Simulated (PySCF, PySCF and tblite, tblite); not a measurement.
# C5H8Cl2F2: telling isomers apart by computed NMR, part 4 of 4

PySCF and tblite. Atoms count from 0. Earlier steps stand in the parts before.

### 17 Shieldings, isomer B, conformer 2: KT2/6-31G*

The job: settings as JSON, then the geometry in Å.

```
{"job": {"xc": "KT2", "basis": "6-31G*", "kind": "nmr", "pop": false}, "charge": 0, "multiplicity": 1}
C      2.087166    -0.525392    -0.166027
C      1.345971     0.767318     0.094613
F      1.417014     1.527487    -1.032976
Cl     2.164450     1.691471     1.380423
C     -0.130655     0.640423     0.476630
C     -0.945294    -0.375435    -0.322658
C     -2.417635    -0.348054     0.045614
F     -0.475336    -1.620729    -0.002610
Cl    -0.761641    -0.179409    -2.071180
H      1.653579    -1.024334    -1.031236
H      3.132280    -0.302164    -0.372255
H      2.020264    -1.178861     0.700673
H     -0.582977     1.627763     0.363047
H     -0.194083     0.352088     1.528368
H     -2.933896    -1.142187    -0.490531
H     -2.854036     0.610308    -0.227101
H     -2.532168    -0.508265     1.117296
```

The program printed:

```text
coarse grid: 15816 points
cycle   1  E = -1328.1614107767  dE =  9.937e-01  |g| = 9.852e-01  |ddm| = 3.863e+00
cycle   2  E = -1327.7727281558  dE =  3.887e-01  |g| = 1.797e+00  |ddm| = 2.258e+00
cycle   3  E = -1328.3372093136  dE = -5.645e-01  |g| = 2.207e-01  |ddm| = 1.566e+00
cycle   4  E = -1328.3488490100  dE = -1.164e-02  |g| = 4.671e-02  |ddm| = 2.706e-01
cycle   5  E = -1328.3492918126  dE = -4.428e-04  |g| = 1.540e-02  |ddm| = 5.936e-02
cycle   6  E = -1328.3493556719  dE = -6.386e-05  |g| = 3.961e-03  |ddm| = 2.627e-02
cycle   7  E = -1328.3493593002  dE = -3.628e-06  |g| = 1.535e-03  |ddm| = 6.116e-03
final grid: 145720 points
cycle   8  E = -1328.1897318970  dE = -7.305e-05  |g| = 2.656e-02  |ddm| = 6.473e-02
cycle   9  E = -1328.1893351466  dE =  3.968e-04  |g| = 5.019e-02  |ddm| = 7.929e-02
cycle  10  E = -1328.1898840946  dE = -5.489e-04  |g| = 3.232e-03  |ddm| = 5.344e-02
cycle  11  E = -1328.1898868752  dE = -2.781e-06  |g| = 3.419e-04  |ddm| = 4.585e-03
cycle  12  E = -1328.1898869062  dE = -3.092e-08  |g| = 1.230e-04  |ddm| = 5.876e-04
cycle  13  E = -1328.1898869092  dE = -3.021e-09  |g| = 3.532e-05  |ddm| = 1.506e-04
cycle  14  E = -1328.1898869094  dE = -2.633e-10  |g| = 1.026e-05  |ddm| = 4.883e-05
converged SCF energy = -1328.1898869094

GIAO shielding tensors (ppm)
atom      isotropic    diamagn.    paramagn.     s11        s22        s33       span
  0 C      163.399     252.038     -88.639    148.744    156.618    184.835     36.091
  1 C       82.604     240.705    -158.100     57.807     81.823    108.183     50.376
  2 F      282.259     472.755    -190.496    224.548    300.253    321.976     97.428
  3 Cl     645.149    1145.802    -500.653    384.670    530.070   1020.706    636.036
  4 C      137.732     251.412    -113.680    120.216    130.368    162.611     42.395
  5 C       85.584     241.271    -155.687     61.841     81.603    113.308     51.467
  6 C      161.127     251.596     -90.470    142.778    147.791    192.811     50.033
  7 F      287.612     475.470    -187.858    208.165    283.233    371.439    163.274
  8 Cl     702.795    1147.593    -444.797    462.058    654.094    992.234    530.176
  9 H       29.625      30.698      -1.073     24.335     31.400     33.139      8.804
 10 H       30.251      29.303       0.948     26.429     29.211     35.114      8.685
 11 H       30.544      30.594      -0.050     27.491     29.190     34.949      7.458
 12 H       29.460      31.243      -1.783     25.593     30.994     31.791      6.198
 13 H       29.606      31.615      -2.009     24.892     31.517     32.411      7.518
 14 H       30.287      29.327       0.960     26.730     28.800     35.330      8.600
 15 H       30.752      29.827       0.925     27.549     28.865     35.841      8.292
 16 H       30.682      30.133       0.549     26.702     29.139     36.204      9.502
```

Run time: 33 s. Hardware: 1 thread of INTEL XEON PLATINUM 8581C at 2.10GHz, shared host; peak memory 0.8 GiB.

Key values: HOMO -7.11 eV, LUMO -0.39 eV; dipole 2.33 D.

### 18 Single-point energy, isomer B, conformer 2: OLYP/pcseg-1

The job, as its differences from that of step 17:

```diff
@@ -1,2 +1,2 @@
-{"job": {"xc": "KT2", "basis": "6-31G*", "kind": "nmr", "pop": false}, "charge": 0, "multiplicity": 1}
+{"job": {"xc": "OLYP", "basis": "pcseg-1", "kind": "sp"}, "charge": 0, "multiplicity": 1}
 C      2.087166    -0.525392    -0.166027
```

The program printed:

```text
coarse grid: 15816 points
cycle   1  E = -1315.0174981164  dE =  8.918e-01  |g| = 8.131e-01  |ddm| = 4.154e+00
cycle   2  E = -1314.7607241175  dE =  2.568e-01  |g| = 1.437e+00  |ddm| = 1.871e+00
cycle   3  E = -1315.1474797897  dE = -3.868e-01  |g| = 1.843e-01  |ddm| = 1.216e+00
cycle   4  E = -1315.1554772432  dE = -7.997e-03  |g| = 4.009e-02  |ddm| = 2.301e-01
cycle   5  E = -1315.1558107023  dE = -3.335e-04  |g| = 1.128e-02  |ddm| = 5.338e-02
cycle   6  E = -1315.1558451574  dE = -3.446e-05  |g| = 3.219e-03  |ddm| = 2.198e-02
cycle   7  E = -1315.1558477344  dE = -2.577e-06  |g| = 1.349e-03  |ddm| = 5.713e-03
final grid: 145720 points
cycle   8  E = -1315.2152127150  dE = -8.954e-05  |g| = 1.680e-02  |ddm| = 7.568e-02
cycle   9  E = -1315.2151718980  dE =  4.082e-05  |g| = 2.285e-02  |ddm| = 4.460e-02
cycle  10  E = -1315.2152735432  dE = -1.016e-04  |g| = 3.833e-03  |ddm| = 2.381e-02
cycle  11  E = -1315.2152766341  dE = -3.091e-06  |g| = 4.642e-04  |ddm| = 4.287e-03
cycle  12  E = -1315.2152766781  dE = -4.401e-08  |g| = 1.618e-04  |ddm| = 7.197e-04
cycle  13  E = -1315.2152766853  dE = -7.157e-09  |g| = 4.239e-05  |ddm| = 2.832e-04
cycle  14  E = -1315.2152766857  dE = -4.040e-10  |g| = 1.686e-05  |ddm| = 6.735e-05
converged SCF energy = -1315.2152766857
```

Wall time 24 s (1 thread of INTEL XEON PLATINUM 8581C at 2.10GHz, shared host); peak memory 0.63 GiB.

This run: HOMO -7.13 eV, LUMO -0.47 eV; dipole 2.39 D.

### 19 Shieldings, isomer B, conformer 3: KT2/6-31G*

The job: settings as JSON, then the geometry in Å.

```
{"job": {"xc": "KT2", "basis": "6-31G*", "kind": "nmr", "pop": false}, "charge": 0, "multiplicity": 1}
C     -2.404368     0.444029    -0.008899
C     -0.903609     0.530677     0.192883
F     -0.655350     0.306332     1.512527
Cl    -0.353414     2.186519    -0.161718
C     -0.131607    -0.490115    -0.642236
C      1.243035    -0.891707    -0.096172
C      2.149922     0.238848     0.338327
F      1.862353    -1.531068    -1.135833
Cl     1.075146    -2.086099     1.203052
H     -2.652876     0.627152    -1.051970
H     -2.753008    -0.547036     0.279758
H     -2.895311     1.189122     0.614254
H      0.013205    -0.084401    -1.646054
H     -0.725670    -1.403227    -0.732656
H      1.741939     0.734824     1.215198
H      2.254269     0.960434    -0.470763
H      3.128346    -0.172254     0.580392
```

The program printed:

```text
coarse grid: 15816 points
cycle   1  E = -1328.1589224116  dE =  9.939e-01  |g| = 9.860e-01  |ddm| = 3.852e+00
cycle   2  E = -1327.7632901620  dE =  3.956e-01  |g| = 1.810e+00  |ddm| = 2.399e+00
cycle   3  E = -1328.3340088473  dE = -5.707e-01  |g| = 2.279e-01  |ddm| = 1.711e+00
cycle   4  E = -1328.3464722763  dE = -1.246e-02  |g| = 4.715e-02  |ddm| = 2.860e-01
cycle   5  E = -1328.3469277280  dE = -4.555e-04  |g| = 1.521e-02  |ddm| = 5.762e-02
cycle   6  E = -1328.3469903487  dE = -6.262e-05  |g| = 3.731e-03  |ddm| = 2.534e-02
cycle   7  E = -1328.3469937276  dE = -3.379e-06  |g| = 1.395e-03  |ddm| = 5.734e-03
final grid: 145720 points
cycle   8  E = -1328.1875428788  dE = -7.264e-05  |g| = 2.660e-02  |ddm| = 6.384e-02
cycle   9  E = -1328.1871502011  dE =  3.927e-04  |g| = 5.019e-02  |ddm| = 7.816e-02
cycle  10  E = -1328.1876955449  dE = -5.453e-04  |g| = 3.484e-03  |ddm| = 5.211e-02
cycle  11  E = -1328.1876987192  dE = -3.174e-06  |g| = 4.302e-04  |ddm| = 4.833e-03
cycle  12  E = -1328.1876987684  dE = -4.920e-08  |g| = 1.390e-04  |ddm| = 7.374e-04
cycle  13  E = -1328.1876987718  dE = -3.395e-09  |g| = 4.148e-05  |ddm| = 1.794e-04
cycle  14  E = -1328.1876987722  dE = -3.545e-10  |g| = 9.704e-06  |ddm| = 4.710e-05
converged SCF energy = -1328.1876987722

GIAO shielding tensors (ppm)
atom      isotropic    diamagn.    paramagn.     s11        s22        s33       span
  0 C      159.996     251.682     -91.686    136.993    151.257    191.739     54.746
  1 C       85.019     240.462    -155.443     61.448     82.508    111.102     49.654
  2 F      295.714     474.166    -178.452    232.717    282.810    371.616    138.900
  3 Cl     658.859    1147.691    -488.831    387.301    600.621    988.656    601.355
  4 C      135.519     251.890    -116.370    123.006    129.884    153.668     30.663
  5 C       83.003     242.492    -159.488     56.361     80.428    112.221     55.860
  6 C      162.623     251.976     -89.354    148.307    155.160    184.402     36.095
  7 F      277.490     471.182    -193.692    196.637    285.496    350.337    153.700
  8 Cl     646.814    1146.890    -500.076    430.108    505.402   1004.931    574.824
  9 H       30.557      29.762       0.795     27.644     28.629     35.398      7.753
 10 H       30.653      29.972       0.681     26.410     29.393     36.155      9.745
 11 H       30.280      29.209       1.070     26.555     28.991     35.293      8.738
 12 H       29.531      31.572      -2.041     26.630     30.553     31.410      4.780
 13 H       29.232      31.651      -2.419     25.805     30.557     31.335      5.529
 14 H       29.860      30.181      -0.321     26.523     30.550     32.508      5.985
 15 H       30.132      30.486      -0.354     25.644     29.976     34.775      9.132
 16 H       30.165      29.340       0.825     26.595     28.900     35.000      8.405
```

Run time: 33 s. Hardware: 1 thread of INTEL XEON PLATINUM 8581C at 2.10GHz, shared host; peak memory 0.8 GiB.

This run: HOMO -7.17 eV, LUMO -0.46 eV; dipole 2.03 D.

### 20 Single-point energy, isomer B, conformer 3: OLYP/pcseg-1

The job, as its differences from that of step 19:

```diff
@@ -1,2 +1,2 @@
-{"job": {"xc": "KT2", "basis": "6-31G*", "kind": "nmr", "pop": false}, "charge": 0, "multiplicity": 1}
+{"job": {"xc": "OLYP", "basis": "pcseg-1", "kind": "sp"}, "charge": 0, "multiplicity": 1}
 C     -2.404368     0.444029    -0.008899
```

The program printed:

```text
coarse grid: 15816 points
cycle   1  E = -1315.0152389000  dE =  8.917e-01  |g| = 8.129e-01  |ddm| = 4.133e+00
cycle   2  E = -1314.7552259392  dE =  2.600e-01  |g| = 1.444e+00  |ddm| = 1.916e+00
cycle   3  E = -1315.1447511752  dE = -3.895e-01  |g| = 1.898e-01  |ddm| = 1.252e+00
cycle   4  E = -1315.1532325169  dE = -8.481e-03  |g| = 4.013e-02  |ddm| = 2.346e-01
cycle   5  E = -1315.1535624737  dE = -3.300e-04  |g| = 1.127e-02  |ddm| = 4.990e-02
cycle   6  E = -1315.1535957439  dE = -3.327e-05  |g| = 3.179e-03  |ddm| = 2.061e-02
cycle   7  E = -1315.1535980083  dE = -2.264e-06  |g| = 1.258e-03  |ddm| = 4.966e-03
final grid: 145720 points
cycle   8  E = -1315.2128838567  dE = -8.264e-05  |g| = 1.741e-02  |ddm| = 7.108e-02
cycle   9  E = -1315.2128372079  dE =  4.665e-05  |g| = 2.417e-02  |ddm| = 4.695e-02
cycle  10  E = -1315.2129471936  dE = -1.100e-04  |g| = 3.971e-03  |ddm| = 2.552e-02
cycle  11  E = -1315.2129505514  dE = -3.358e-06  |g| = 4.909e-04  |ddm| = 4.575e-03
cycle  12  E = -1315.2129506015  dE = -5.013e-08  |g| = 1.712e-04  |ddm| = 7.675e-04
cycle  13  E = -1315.2129506096  dE = -8.046e-09  |g| = 4.193e-05  |ddm| = 2.817e-04
cycle  14  E = -1315.2129506100  dE = -4.013e-10  |g| = 1.429e-05  |ddm| = 6.158e-05
converged SCF energy = -1315.2129506100
```

Run time: 25 s. Hardware: 1 thread of INTEL XEON PLATINUM 8581C at 2.10GHz, shared host; peak memory 0.63 GiB.

In short: HOMO -7.17 eV, LUMO -0.51 eV; dipole 2.15 D.

### 21 Averages, isomer B: properties at KT2/6-31G*

The job: settings as JSON, then the geometry in Å.

```
{"job": {"study": "conf", "smiles": "C[C@](F)(Cl)C[C@](C)(F)Cl", "search": {"seed": 684, "n_embed": 90, "ff_keep": 18, "window": 2.5, "nmax": 6, "temps": [250, 298.15, 350], "t_ref": 298.15, "order": 0.002}, "level": {"nmr": {"xc": "KT2", "basis": "6-31G*"}, "sp": {"xc": "OLYP", "basis": "pcseg-1"}, "alter": {"geometry": "GFN1-xTB"}, "change": "KT2/6-31G*; energies OLYP/pcseg-1; GFN1-xTB geometries"}, "kind": "conf"}, "charge": 0, "multiplicity": 1}
C      1.871740     0.079755     0.616724
C      1.093959    -0.436836    -0.575074
F      0.633310    -1.684330    -0.260028
Cl     2.187775    -0.631174    -1.964111
C     -0.097489     0.400642    -1.028084
C     -1.208435     0.639044    -0.002390
C     -1.748288    -0.593708     0.690582
F     -2.237344     1.182772    -0.718111
Cl    -0.733765     1.868085     1.193132
H      1.241232     0.072265     1.504180
H      2.731579    -0.565204     0.787950
H      2.213995     1.094894     0.428964
H     -0.557029    -0.114666    -1.875999
H      0.261467     1.369572    -1.379654
H     -1.010009    -1.004633     1.374355
H     -2.009122    -1.346274    -0.052465
H     -2.640573    -0.318173     1.250121
```

The program printed:

```text
conformer  sym    E(xTB)   E(DFT)   G(298.15 K)  weight  dipole/D
    1     C1      0.000    0.000    0.000   0.7022    0.936
    2     C1      0.408    0.641    0.579   0.2641    2.394
    3     C1      1.120    1.743    1.800   0.0336    2.149

mean shielding (ppm) by class
class atoms           250 K   298.15 K      350 K
  0 C  0,6          162.493    162.465    162.438
  1 C  1,5           83.702     83.725     83.744
  2 F  2,7          282.561    282.728    282.879
  3 Cl 3,8          657.634    658.326    658.858
  4 C  4            136.141    136.206    136.255
  5 H  9,10,11       30.349     30.348     30.347
  6 H  12            29.318     29.328     29.337
  7 H  13            29.418     29.424     29.428
```

Wall time 2.9 min (1 thread of INTEL XEON PLATINUM 8581C at 2.10GHz, shared host). This counts the runs that the step sums up.

Against the first level, at 298 K (shieldings, ppm; largest changes first):

```csv
atoms,PBE0/pcSseg-1 in benzene,KT2/6-31G*,change
"Cl3, Cl8",618,658,+40
"C1, C5",65.7,83.7,+18.0
C4,126.3,136.2,+9.9
"C0, C6",153.6,162.5,+8.8
"F2, F7",284.0,282.7,-1.3
"H9, H10, H11 and 3 more",29.58,30.35,+0.77
H12,28.61,29.33,+0.72
H13,28.79,29.42,+0.64
```

Weights: from PBE0/pcSseg-1 in benzene energies 1: 52 %, 2: 42 %, 3: 6 %; from OLYP/pcseg-1 energies 1: 70 %, 2: 26 %, 3: 3 % (with a dispersion term where the level has one and the same thermal terms, so they don't follow from the SCF energies alone). Times: 1.8 min and 2.9 min.

### 22 Assigning the signals

The job: settings as JSON, then the geometry in Å.

```
{"job": {"study": "set", "relation": "diastereomers", "members": [{"smiles": "[CH3:1][C@@:2]([F:3])([Cl:4])[CH2:5][C@:6]([CH3:7])([F:8])[Cl:9]"}, {"smiles": "[CH3:1][C@:2]([F:3])([Cl:4])[CH2:5][C@:6]([CH3:7])([F:8])[Cl:9]"}], "charge": 0, "search": {"seed": 684, "n_embed": 90, "ff_keep": 18, "window": 2.5, "nmax": 6, "temps": [250, 298.15, 350], "t_ref": 298.15, "order": 0.002}, "level": {"nmr": {"xc": "PBE0", "basis": "pcSseg-1", "solvent": "benzene"}}, "dp4": {"C": [1.5, 10], "H": [0.2, 10]}, "second_levels": [{"nmr": {"xc": "KT2", "basis": "6-31G*"}, "wide": true, "sp": {"xc": "OLYP", "basis": "pcseg-1"}, "alter": {"geometry": "GFN1-xTB"}, "change": "KT2/6-31G*; energies OLYP/pcseg-1; GFN1-xTB geometries"}], "kind": "set"}, "charge": 0, "multiplicity": 1}
C      1.976341    -0.244716     0.107063
C      0.965891     0.873418     0.244822
F      0.549626     0.953078     1.548752
Cl     1.781403     2.447525    -0.099996
C     -0.254046     0.800808    -0.676589
C     -1.091445    -0.476720    -0.580026
C     -1.640805    -0.815312     0.788812
F     -0.364075    -1.538062    -1.053588
Cl    -2.468116    -0.280499    -1.732969
H      1.531505    -1.189509     0.409589
H      2.304546    -0.322413    -0.924566
H      2.834356    -0.041811     0.743635
H      0.096437     0.902763    -1.704961
H     -0.905591     1.645952    -0.448231
H     -0.826145    -1.035788     1.474167
H     -2.284733    -1.688770     0.717673
H     -2.212146     0.022087     1.176506
```

The program printed:

```text
isomer  G rel   conformers  SMILES
A     0.000      4   C[C@@](F)(Cl)C[C@](C)(F)Cl
B     0.038      3   C[C@](F)(Cl)C[C@](C)(F)Cl

signals of isomer B at the second level: probabilities [0.72598, 0.27402]
```

The 2 candidates (diastereomers), with energies and dipoles from their ensembles above, at 298 K; shieldings at PBE0/pcSseg-1 in benzene:

```csv
isomer,SMILES,conformers,ΔE,ΔG,μ rms (D)
A,C[C@@](F)(Cl)C[C@](C)(F)Cl,4,0.00,0.00,1.47
B,C[C@](F)(Cl)C[C@](C)(F)Cl,3,1.09,0.04,2.16
```

Energies in kcal/mol.

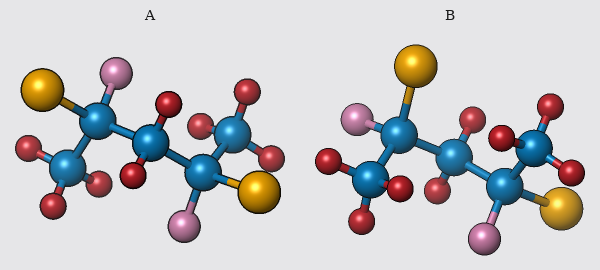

The leading conformer of each candidate.

The signals of isomer B, computed at a second level (KT2/6-31G* on GFN1-xTB geometries), stand in for a spectrum. The test takes 5 C values, 4 H values (hydrogens on carbon alone). Each candidate's shieldings are matched to them by assigned atoms (like hydrogens of one group may swap) by a straight-line fit, or by a shift alone where signals are few or close (slope 1; a small slope inflates the errors), and the errors are weighed by Student-t tails (C: width 1.5 ppm, H: width 0.2 ppm).

```csv
candidate,C slope,C mean error,C largest,H slope,H mean error,H largest,P(C),P(H),P(all)
A,1.14,0.3,0.7,1.00,0.03,0.05,72.6,50.0,72.6
B,1.12,0.6,1.4,0.91,0.03,0.05,27.4,50.0,27.4
```

Errors in ppm, probabilities in per cent.

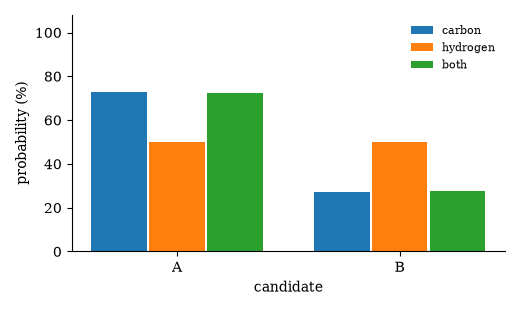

Probabilities for the signals of isomer B.

### 23 What came out

What follows sums up all 4 parts.

| quantity | value |
| --- | --- |
| conformers, isomer A | 4; the first in weight is no. 1 (C2), 88 % at 298 K |
| root-mean-square dipole, isomer A | 1.47 D |
| averaged ¹³C shifts, isomer A (PBE0/pcSseg-1 in benzene) | 122.4, 61.7, 32.9 ppm |
| averaged ¹H shifts, isomer A (PBE0/pcSseg-1 in benzene) | 3.06, 2.08 ppm |
| averaged ¹⁹F shifts, isomer A (PBE0/pcSseg-1 in benzene) | -115.4 ppm |
| conformers, isomer B | 3; the first in weight is no. 1 (C1), 52 % at 298 K |
| root-mean-square dipole, isomer B | 2.16 D |
| averaged ¹³C shifts, isomer B (PBE0/pcSseg-1 in benzene) | 121.6, 61.0, 33.7 ppm |
| averaged ¹H shifts, isomer B (PBE0/pcSseg-1 in benzene) | 3.09, 2.92, 2.12 ppm |
| averaged ¹⁹F shifts, isomer B (PBE0/pcSseg-1 in benzene) | -111.3 ppm |
| lowest in free energy | A, B, within 0.5 kcal/mol of one another |
| signals of B (KT2/6-31G* on GFN1-xTB geometries) | best fit A, 73 % |

**Reading.** At 298 K conformer 1 holds 88 % of the ensemble for isomer A (93 % at 250 K, 82 % at 350 K). Among conformers of isomer A over 5 %, C0, C6 differ by 2.4 ppm, while the average moves by 0.2 ppm from 250 to 350 K. At 298 K conformer 1 holds 52 % of the ensemble for isomer B (54 % at 250 K, 51 % at 350 K). Among conformers of isomer B over 5 %, H12 differs by 0.41 ppm, while the average moves by 0.02 ppm from 250 to 350 K. Going from PBE0/pcSseg-1 in benzene to KT2/6-31G* moves Cl3 of isomer B most, by 40 ppm of raw shielding (the geometries differ too); the energies behind both averages, dispersion terms included where typed, rank the same conformer first. The test prefers A (73 %) although the signals are those of B, which is no clear verdict. The stand-in spectrum is computed, so it shares conformers and some errors with the candidates; a measured one would test harder.

Hardware used for the timed runs behind this: one thread of Intel Xeon Platinum 8581C. The machines were shared with other jobs.
